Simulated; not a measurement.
# Pt chain started as a dimerised line: period, moment and channels by functional, part 2 of 4

Aim: how far do the period, the moment and the conductance of the Pt chain started as a dimerised line depend on the functional, the datasets and spin-orbit coupling, and at what cost?

DFT PBE, plane waves, PAW; relaxation of a chain's period (the session's first sound run).

So far. Step 2 (The relaxed wire, level PBE, cutoff 420 eV): The cell's length comes to 4.701 Å with no moment. The two atoms stand evenly on a line, so the true period is half of it.

**3. The perfect wire, level PBE, cutoff 420 eV**

This step: DFT PBE, plane waves, PAW; channels and complex bands of a perfect chain.

At the relaxed period the Bloch states of the perfect chain are found at each energy: those that move forward count the open channels, and those that decay describe how a disturbance dies away inside the wire itself. An energy step of 0.035 eV is under the 0.039 eV that the program asks for its thermal average at 300 K.

Input file input.yaml:

```yaml
crystal:
  lattice:
    - [7.5, 0.0, 0.0]
    - [0.0, 7.5, 0.0]
    - [0.0, 0.0, 4.7013870203]
  atoms:
    - { symbol: Pt, position: [0.5, 0.5, 0.975000348] }
    - { symbol: Pt, position: [0.5, 0.5, 0.474999652] }
kpoints:
  mp_grid: { grid: [1, 1, 18] }
  band_path: { path: ["Γ", Z], npoints: 60 }
scf:
  occupations: { method: fermi_dirac, width: 0.05 }
hamiltonian:
  xc: pbe
output:
  transmission:
    e_range: [-2, 2]
    de: 0.035
    kmesh: [1, 1]
    reduced_basis: true
    leads: [[0, 0]]
  dos: { projected: true, e_range: [-6, 4] }
  write_potential: true
  write_density: true
  volumetric_format: npy
  elf: true
```

Launch:

```console
$ dft run input.yaml --threads 4 --pin off --max-ram 8192MiB --backend cpu --events-out ev --progress --plain --runs-dir out
```

Numbers of over 12 decimals in the logs are rounded to 6 here.

The log of the run:

```text
Warning: the atoms were moved onto the symmetric positions of the space group found under crystal.symmetry.tolerance 1.0e-5 (fractional; no operation is sought that the atoms, as they stand in a round, miss by more than twice it, and no atom is moved by as much as it), and the run uses the moved positions. Before a round's move an operation carried an atom to 3.27e-6 Å from where it should land, the largest such dist [...]
[...]
Crystal: 2 atoms, lattice volume = 264.453 Å³
Basis set: ecut = 420 eV, 5191 PW (Γ)
Bands: 22, of which v1, the nominal top of the filled ones, is band 18 counted from 1 (17 counted from 0)
Symmetry: 32 space group operations
[...]
k-points: 10 of 18
[...]
SCF iter   1: F=—  HF=-25040.838901 eV  |F-HF|=—  |Δ(HF+E_count)|=         —  Δρ=6.35e-3  dr2=6.25e-2  ethr=1.77e-3  ⟨swp⟩=6.3  Hψ=1045  notcnv=0
[...]
SCF iter   6: F=-25040.844235 eV  HF=-25040.844235 eV  |F-HF|=1.17e-8  |Δ(HF+E_count)|=   7.12e-8  Δρ=1.37e-6  dr2=6.78e-9  ethr=2.78e-10  ⟨swp⟩=4.9  Hψ=751  notcnv=0
SCF 1 converged in 6 iterations: F = -25040.844235 eV  dr2 = 6.78e-9
[...]
NSCF: frozen V_eff on 61 k-points
transmission: 6 of 36 steps passed
transmission: 12 of 36 steps passed
[...]
transmission: 36 of 36 steps passed
WARN: The output density's exchange-correlation potential varies sharply where the density is thin. Do not read a vacuum level from v_tot or v_xc, or from such a field of the output density. On a cell that repeats whose density bears no net charge and no dipole along the vacuum's axis use v_es (v_loc + v_h of the components); under efield.dipole_correction with no amplitude use v_es + v_field, which holds any externa [...]
SCF converged after 6 iterations
Free energy (F): -25040.844235 eV
[...]
Internal energy: -25040.828242 eV  (E = F + TS)
E sigma→0 (E₀):  -25040.836238 eV
Entropy (-TS):   -0.015993 eV (-7.996 meV/atom)
Fermi energy:    -2.795127 eV
[...]
--- Band table (eV; the first three rows and the last of 10) ---
  k-point 0: bands = [... 14 lower, -3.2533, -3.2525, -2.4461, -1.8743, -1.8743, 0.7791, 0.7791, 2.3758]
  k-point 1: bands = [... 14 lower, -3.2630, -3.2621, -2.4757, -1.9620, -1.9620, 0.8506, 0.8506, 2.1221]
  k-point 2: bands = [... 14 lower, -3.2917, -3.2908, -2.5641, -2.2001, -2.2001, 1.0421, 1.0421, 1.4833]
  k-point 9: bands = [... 14 lower, -3.8553, -3.8553, -3.8527, -3.8527, -3.3717, -3.3717, 3.5258, 3.5258]
--- Transmission ---
  basis      : 497 plane waves across, 6 finite elements along
  points     : 1, standing for a mesh of 1 x 1
  filling    : by the input's occupations and mesh, since the crystals that have channels conduct as metals do. If one of these is a semiconductor, that mesh has misplaced its level
  energies   : 115 from -2.000000 to 1.990000 eV about the Fermi level, 0.035000 eV apart; the leads are filled to 0.000000 eV, and channels, transmission and decay are at -0.005000 eV
  crystal 0  : Pt2, at the sites [0, 0], period 4.7014 Å: whole cells are its period
    offset         : up to 0.0000 Å between an atom of the period and one for which it stands
    filled         : 11.8 meV under the level at which it is neutral
    channels       : 4.000000e0 a spin
    conductance    : 5.5098e14 S/m² at 300 K; may be off by some 0.0 % by where its bands' edges are placed, 0.0 % from the distance to neutral
```

Elapsed: 11 s, on 4 threads of Arm Neoverse V2, shared host; peak memory 0.52 GiB; 39 s of CPU time.

Numbers from this step:

```
energy at zero smearing                                  : -25040.8362 eV
channels at the energy nearest the Fermi level, one spin : 4
conductance of the lead as this run defines it           : 4.000 G₀
band gap                                                 : 0 eV
```

Table of open channels of the lead, one spin by energy, zero at the Fermi level:

| energy (eV) | open channels of the lead, one spin |
| --- | --- |
| -2.000 | 3 |
| -1.510 | 6 |
| -0.985 | 6 |
| -0.495 | 6 |
| -0.005 | 4 |
| 0.485 | 3 |
| 1.010 | 1 |
| 1.500 | 1 |

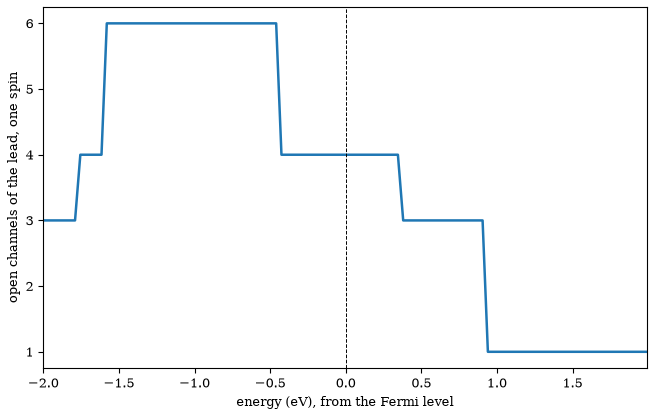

Open channels of the lead, one spin against energy.

The slowest values at each energy, most degenerate partners merged, listed up to 1.5 1/Å. Table of Im kz of the slowest decaying states by energy, zero at the Fermi level:

| energy (eV) | decay 1 (Å⁻¹) | decay 2 (Å⁻¹) | decay 3 (Å⁻¹) | decay 4 (Å⁻¹) |
| --- | --- | --- | --- | --- |
| -2.000 | 0.278 | 0.511 | 0.515 | 1.42 |
| -1.510 | 1.37 | 1.38 | - | - |
| -0.985 | 1.32 | 1.33 | 1.48 | - |
| -0.495 | 1.28 | 1.28 | 1.43 | - |
| -0.005 | 0.470 | 0.471 | 1.23 | 1.23 |
| 0.485 | 0.158 | 0.635 | 0.636 | 1.17 |
| 1.010 | 0.0727 | 0.338 | 0.746 | 0.746 |
| 1.500 | 0.169 | 0.430 | 0.819 | 0.819 |

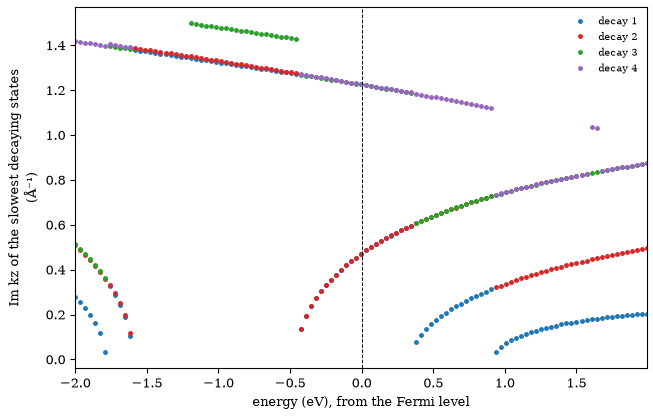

Im kz of the slowest decaying states against energy.

The electronic bands at the labelled points (eV, zero at the Fermi level):

| point | band 16 | band 17 | band 18 | band 19 | band 20 | band 21 | band 22 |
| --- | --- | --- | --- | --- | --- | --- | --- |
| Γ | -0.46 | 0.35 | 0.92 | 0.92 | 3.57 | 3.57 | 5.17 |
| Z | -1.06 | -1.06 | -1.06 | -0.58 | -0.58 | 6.32 | 6.32 |

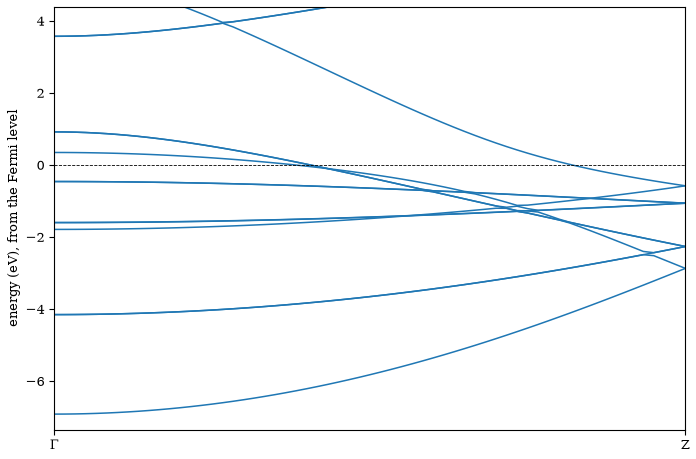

Electronic bands along the path.

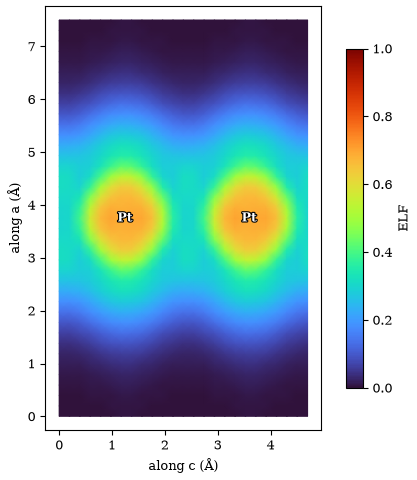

ELF in the ca plane at fractional y = 0.500, with atoms of Pt within 0.2 Å of it. It is the smooth field of the valence electrons, not physical close to the nuclei. The map starts off the cell's origin, so that atoms lie inside it.

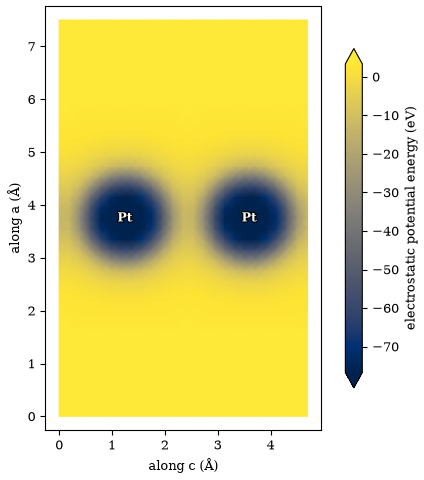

Electrostatic potential energy in the ca plane at fractional y = 0.500, with atoms of Pt within 0.2 Å of it. With pseudopotentials it is smooth inside the atoms' cores, unlike the true potential. The map starts off the cell's origin, so that atoms lie inside it.

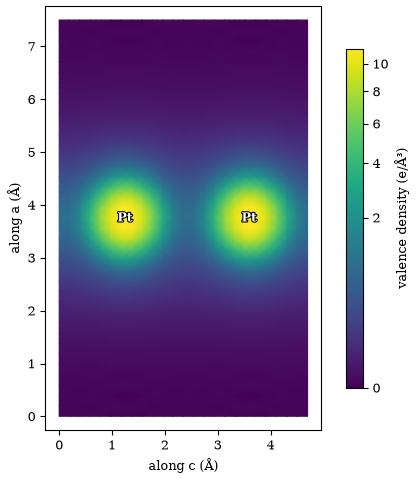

Valence density in the ca plane at fractional y = 0.500, with atoms of Pt within 0.2 Å of it. It is the smooth field of the valence electrons, not physical close to the nuclei. The map starts off the cell's origin, so that atoms lie inside it. The colour scale is stretched toward low values.

By hand: the program gives 5.5098 × 10^14 S/m² over the cell's cross-section of 56.25 Å² = 5.625 × 10^-19 m², so one cell conducts 3.099 × 10^-4 S. Divided by G0 = 2e²/h = 7.748 × 10^-5 S this is 4.00 G0, a resistance of 3.23 kΩ.

At the computed energy nearest the Fermi level there are 4 channels a spin, and the thermal average gives 4.00 G₀.

**4. Relaxing the period, cutoff 500 eV**

This step: DFT r2SCAN, plane waves, PAW; relaxation of a chain's period.

The relaxation is repeated under another functional. r2SCAN also reads the kinetic-energy density; it often gives larger moments and wider gaps than PBE, at a higher cost. Against the first PBE run of this kind, the cutoff is 500 eV against 420.

Input file input.yaml:

```yaml
crystal:
  lattice:
    - [7.5, 0.0, 0.0]
    - [0.0, 7.5, 0.0]
    - [0.0, 0.0, 5.168]
  atoms:
    - { symbol: Pt, position: [0.5, 0.5, 0.0], spin: 0.6 }
    - { symbol: Pt, position: [0.5, 0.5, 0.45], spin: 0.6 }
magnetization:
  spin_polarized: true
kpoints:
  mp_grid: { grid: [1, 1, 16] }
scf:
  occupations: { method: fermi_dirac, width: 0.05 }
hamiltonian:
  xc: r2scan
relax:
  cell: { fix: [a, b, alpha, beta, gamma] }
  max_steps: 60
```

The log of the run:

```text
[...]
Crystal: 2 atoms, lattice volume = 290.700 Å³
Basis set: ecut = 500 eV, 7379 PW (Γ), exchange–correlation on 240×240×160 points (64 copies of the dense FFT grid, shifted against one another)
Bands: 23, of which v1, the nominal top of the filled ones, is band 18 counted from 1 (17 counted from 0)
Symmetry: 16 space group operations
[...]
0.000000      -0.093333       0.000000
        0.000000       0.000000      -0.001880
  P = ⅓ Tr σ = -0.0628 GPa (-0.628 kbar)
--- Relaxed structure (5 steps of the walk, 5 accepted, 1 SCFs on fresh bases) ---
[...]
cell:  # Å, volume = 261.4615 Å³
    - [7.5, 0.0, 0.0]
    - [0.0, 7.5, 0.0]
    - [0.0, 0.0, 4.648205]
  atoms:
    - { symbol: Pt, position: [0.5, 0.5, -0.024999] }
    - { symbol: Pt, position: [0.5, 0.5, 0.474999] }
[key lines of the parts left out:]
SCF converged after 11 iterations
Magnetization: -0.0000 μB (18.0000 up, 18.0000 down)
Free energy (F): -25067.742039 eV
Fermi energy:    -2.912775 eV
```

It took 61 s on 4 threads; peak memory 1.2 GiB; 3.8 min of CPU time.

The steps of the relaxation:

| step | energy less that of the first step (eV) | largest force component (eV/Å) | pressure (GPa) | volume (Å³) |
| --- | --- | --- | --- | --- |
| 1 | 0.0000 | 1.5570 | -0.88 | 290.70 |
| 2 | -0.7095 | 0.8317 | -1.68 | 276.65 |
| 3 | -1.0056 | 0.7270 | -0.20 | 262.48 |
| 4 | -1.0154 | 0.0195 | -0.05 | 261.41 |
| 5 | -1.0154 | 0.0002 | -0.06 | 261.46 |
| 6* | -1.0136 | 0.0002 | -0.06 | 261.46 |

Relaxation steps marked * repeat the geometry before them on a plane-wave basis chosen anew for their cell, so energy and pressure can jump there.

The run keeps the 16 symmetry operations that it works with, so distortions that break them were not tested.

| cell as run | before | after | change |
| --- | --- | --- | --- |
| c (Å) | 5.168 | 4.648 | -10.1 % |

The atoms that moved most (Å, along periodic axes as changes of fractional coordinates times the final cell, across vacuum about the mean position):

| atom | dx | dy | dz | length |
| --- | --- | --- | --- | --- |
| Pt1 | 0.000 | 0.000 | -0.116 | 0.116 |
| Pt2 | 0.000 | 0.000 | 0.116 | 0.116 |

Final coordinates:

```xyz
2
Lattice="7.5000 0.0000 0.0000 0.0000 7.5000 0.0000 0.0000 0.0000 4.6482" Properties=species:S:1:pos:R:3
Pt    3.7500    3.7500   -0.1162
Pt    3.7500    3.7500    2.2079
```

The cell's length comes to 4.648 Å, -1.1 % against the first run, with no moment. The two atoms stand evenly on a line, so the true period is half of it.

**5. The wire at its relaxed period, level r2SCAN, cutoff 500 eV**

This step: DFT r2SCAN, plane waves, PAW; channels and complex bands of a perfect chain.

The channels are counted again under r2SCAN, at the period that it gave. Its window is narrower, to save time.

Input file input.yaml:

```yaml
crystal:
  lattice:
    - [7.5, 0.0, 0.0]
    - [0.0, 7.5, 0.0]
    - [0.0, 0.0, 4.6482050157]
  atoms:
    - { symbol: Pt, position: [0.5, 0.5, 0.975000689] }
    - { symbol: Pt, position: [0.5, 0.5, 0.474999311] }
kpoints:
  mp_grid: { grid: [1, 1, 18] }
  band_path: { path: ["Γ", Z], npoints: 60 }
scf:
  occupations: { method: fermi_dirac, width: 0.05 }
hamiltonian:
  xc: r2scan
output:
  transmission:
    e_range: [-0.7, 0.7]
    de: 0.035
    kmesh: [1, 1]
    reduced_basis: true
    leads: [[0, 0]]
  dos: { projected: true, e_range: [-6, 4] }
```

The log of the run:

```text
[...]
Crystal: 2 atoms, lattice volume = 261.462 Å³
Basis set: ecut = 500 eV, 6633 PW (Γ), exchange–correlation on 240×240×144 points (64 copies of the dense FFT grid, shifted against one another)
Bands: 22, of which v1, the nominal top of the filled ones, is band 18 counted from 1 (17 counted from 0)
Symmetry: 32 space group operations
[...]
k-points: 10 of 18
[...]
k-point 9: bands = [... 14 lower, -4.1308, -4.1308, -4.1290, -4.1290, -3.5069, -3.5069, 3.8542, 3.8542]
--- Transmission ---
  basis      : 593 plane waves across, 7 finite elements along
  points     : 1, standing for a mesh of 1 x 1
[...]
crystal 0  : Pt2, at the sites [0, 0], period 4.6482 Å: whole cells are its period
[...]
filled         : 29.7 meV under the level at which it is neutral
    channels       : 4.000000e0 a spin
[...]
[key lines of the parts left out:]
SCF converged after 6 iterations
Free energy (F): -25067.741927 eV
Fermi energy:    -2.909678 eV
```

Run time: 14 s. Hardware: 4 threads; peak memory 0.92 GiB.

The open channels of the lead, one spin by energy, zero at the Fermi level:

| energy (eV) | open channels of the lead, one spin |
| --- | --- |
| -0.700 | 6 |
| -0.595 | 6 |
| -0.490 | 4 |
| -0.385 | 4 |
| -0.280 | 4 |
| -0.175 | 4 |
| -0.070 | 4 |
| 0.000 | 4 |
| 0.070 | 4 |
| 0.175 | 4 |
| 0.280 | 4 |
| 0.385 | 3 |
| 0.490 | 3 |
| 0.595 | 3 |
| 0.700 | 3 |

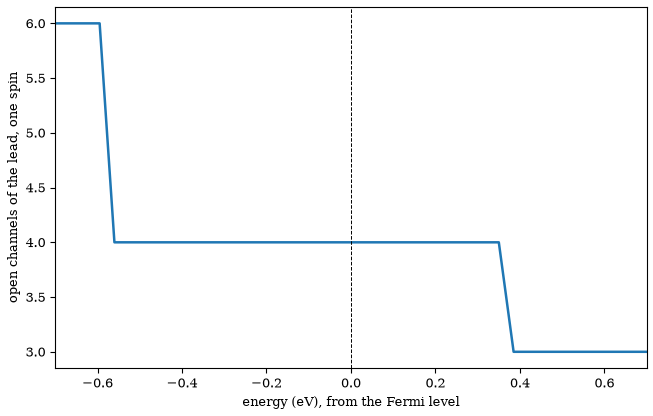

Open channels of the lead, one spin, plotted against energy.

At the computed energy nearest the Fermi level there are 4 channels a spin, and the thermal average gives 4.00 G₀.

**6. Relaxation of atoms and period**

This step: DFT LDA, plane waves, PAW; relaxation of a chain's period.

The relaxation is repeated under another functional. LDA has no gradient terms and tends to overbind, so it marks the short end of the likely bond lengths.

Input file input.yaml:

```yaml
crystal:
  lattice:
    - [7.5, 0.0, 0.0]
    - [0.0, 7.5, 0.0]
    - [0.0, 0.0, 5.168]
  atoms:
    - { symbol: Pt, position: [0.5, 0.5, 0.0], spin: 0.6 }
    - { symbol: Pt, position: [0.5, 0.5, 0.45], spin: 0.6 }
magnetization:
  spin_polarized: true
kpoints:
  mp_grid: { grid: [1, 1, 16] }
scf:
  occupations: { method: fermi_dirac, width: 0.05 }
hamiltonian:
  xc: lda
relax:
  cell: { fix: [a, b, alpha, beta, gamma] }
  max_steps: 60
```

The log of the run:

```text
[...]
Crystal: 2 atoms, lattice volume = 290.700 Å³
Basis set: ecut = 420 eV, 5729 PW (Γ)
Bands: 23, of which v1, the nominal top of the filled ones, is band 18 counted from 1 (17 counted from 0)
Symmetry: 16 space group operations
[...]
k-points: 9 of 16
[...]
Starting moments: Σ|m| = 1.2 μB on 2 of 2 sites
[...]
0.000000      -0.094691       0.000000
        0.000000       0.000000       0.004691
  P = ⅓ Tr σ = -0.0616 GPa (-0.616 kbar)
--- Relaxed structure (5 steps of the walk, 5 accepted, 1 SCFs on fresh bases) ---
[...]
cell:  # Å, volume = 259.0507 Å³
    - [7.5, 0.0, 0.0]
    - [0.0, 7.5, 0.0]
    - [0.0, 0.0, 4.605345]
  atoms:
    - { symbol: Pt, position: [0.5, 0.5, -0.025000] }
    - { symbol: Pt, position: [0.5, 0.5, 0.475000] }
[key lines of the parts left out:]
SCF converged after 7 iterations
Magnetization: 0.0000 μB (18.0000 up, 18.0000 down)
Free energy (F): -24483.273816 eV
Fermi energy:    -2.961978 eV
```

Elapsed: 11 s, on 4 threads; peak memory 0.54 GiB; 37 s of CPU time.

Relaxation path:

| step | energy less that of the first step (eV) | largest force component (eV/Å) | pressure (GPa) | volume (Å³) |
| --- | --- | --- | --- | --- |
| 1 | 0.0000 | 1.8823 | -1.87 | 290.70 |
| 2 | -0.8203 | 0.7170 | -2.10 | 276.52 |
| 3 | -1.1765 | 1.5325 | -0.51 | 262.34 |
| 4 | -1.2309 | 0.0038 | -0.10 | 259.26 |
| 5 | -1.2309 | 0.0001 | -0.06 | 259.05 |
| 6* | -1.2289 | 0.0001 | -0.06 | 259.05 |

Relaxation steps marked * repeat the geometry before them on a plane-wave basis chosen anew for their cell, so energy and pressure can jump there.

The run keeps the 16 symmetry operations that it works with, so distortions that break them were not tested.

| cell as run | before | after | change |
| --- | --- | --- | --- |
| c (Å) | 5.168 | 4.605 | -10.9 % |

The atoms that moved most (Å, along periodic axes as changes of fractional coordinates times the final cell, across vacuum about the mean position):

| atom | dx | dy | dz | length |
| --- | --- | --- | --- | --- |
| Pt1 | 0.000 | 0.000 | -0.115 | 0.115 |
| Pt2 | 0.000 | 0.000 | 0.115 | 0.115 |

The relaxed structure:

```
Pt
1.0
     7.50000    0.00000    0.00000
     0.00000    7.50000    0.00000
     0.00000    0.00000    4.60535
Pt
2
Direct
  0.50000 0.50000 0.97500
  0.50000 0.50000 0.47500
```

The cell's length comes to 4.605 Å, -2.0 % against the first run, with no moment. The two atoms stand evenly on a line, so the true period is half of it.

**7. Bands of the perfect wire, level LDA, cutoff 420 eV**

This step: DFT LDA, plane waves, PAW; channels and complex bands of a perfect chain.

The channels are counted again under LDA, at the period that it gave.

Input file input.yaml:

```yaml
crystal:
  lattice:
    - [7.5, 0.0, 0.0]
    - [0.0, 7.5, 0.0]
    - [0.0, 0.0, 4.6053453158]
  atoms:
    - { symbol: Pt, position: [0.5, 0.5, 0.975000289] }
    - { symbol: Pt, position: [0.5, 0.5, 0.474999711] }
kpoints:
  mp_grid: { grid: [1, 1, 18] }
  band_path: { path: ["Γ", Z], npoints: 60 }
scf:
  occupations: { method: fermi_dirac, width: 0.05 }
hamiltonian:
  xc: lda
output:
  transmission:
    e_range: [-2, 2]
    de: 0.035
    kmesh: [1, 1]
    reduced_basis: true
    leads: [[0, 0]]
  dos: { projected: true, e_range: [-6, 4] }
```

The log of the run:

```text
[...]
Crystal: 2 atoms, lattice volume = 259.051 Å³
Basis set: ecut = 420 eV, 5111 PW (Γ)
Bands: 22, of which v1, the nominal top of the filled ones, is band 18 counted from 1 (17 counted from 0)
Symmetry: 32 space group operations
[...]
k-points: 10 of 18
[...]
k-point 9: bands = [... 14 lower, -4.1309, -4.1309, -4.1284, -4.1284, -3.6836, -3.6836, 3.3762, 3.3762]
--- Transmission ---
  basis      : 497 plane waves across, 6 finite elements along
  points     : 1, standing for a mesh of 1 x 1
[...]
crystal 0  : Pt2, at the sites [0, 0], period 4.6053 Å: whole cells are its period
[...]
filled         : 7.2 meV under the level at which it is neutral
    channels       : 4.000000e0 a spin
[...]
[key lines of the parts left out:]
SCF converged after 6 iterations
Free energy (F): -24483.276185 eV
Fermi energy:    -2.983402 eV
```

Wall time 10 s (4 threads); peak memory 0.51 GiB.

Table of open channels of the lead, one spin by energy, zero at the Fermi level:

| energy (eV) | open channels of the lead, one spin |
| --- | --- |
| -2.000 | 4 |
| -1.510 | 6 |
| -0.985 | 6 |
| -0.495 | 6 |
| -0.005 | 4 |
| 0.485 | 3 |
| 1.010 | 3 |
| 1.500 | 1 |

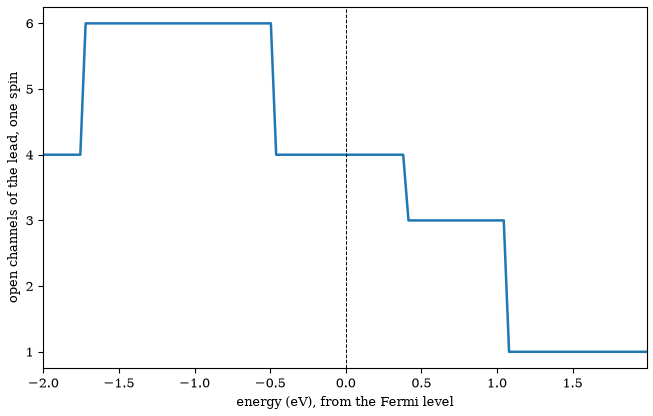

Open channels of the lead, one spin, plotted against energy.

At the computed energy nearest the Fermi level there are 4 channels a spin, and the thermal average gives 4.00 G₀.

(Part 2 of 4 ends here.)

[Logs are printed without paths, hosts, clocks, repeated set-up lines and the standing remarks that a program may print on its own settings, such as how far it seeks lower states.]

[Hosts, paths, dates, database ids (printed as entryN), source tags and the programs' standing remarks are cut or masked in the printed files.]
